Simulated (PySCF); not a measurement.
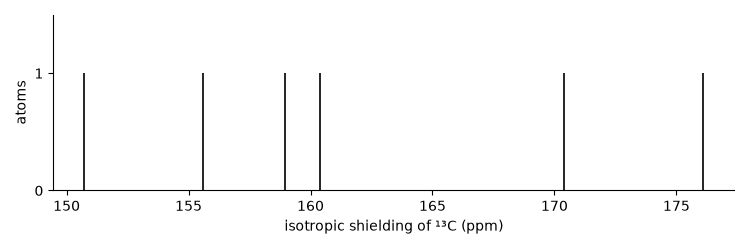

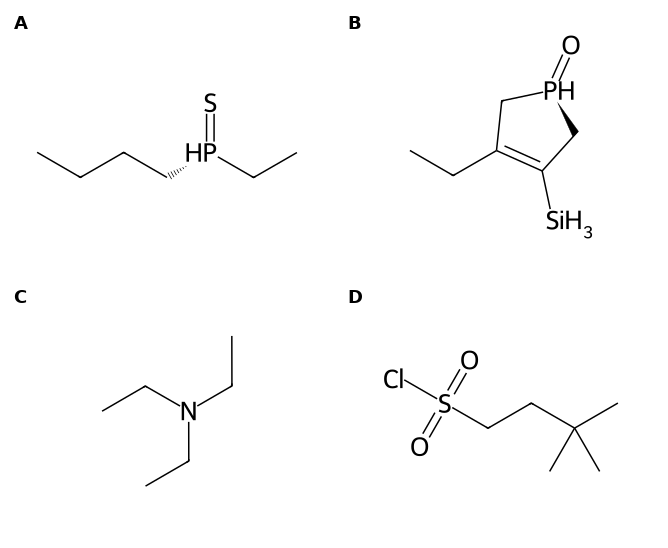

The sticks are computed shieldings of one of the molecules, for one fixed geometry (GFN2-xTB) with near-equal lines merged to their mean. Low shielding means a high chemical shift. Method: GIAO PBE0/pcSseg-1 NMR shielding, non-relativistic, gas phase (PySCF 2.14.0).

Match the spectrum to a structure.

A, `CCCC[P@H](=S)CC`. Its 6 C atoms give lines at 150.7, 155.6, 159.0, 160.4, 170.4, 176.1 ppm.

The geometry is semi-empirical. Around P, Si such bond lengths and angles can be off by a tenth of an ångström or more and by several degrees, and values that hang on the shape move with them.

Run times: 4 timed runs behind this (PBE0/pcSseg-1 NMR shielding; inputs of 22 to 23 atoms) took 29 to 84 s of wall time each, on one thread (processor not recorded).
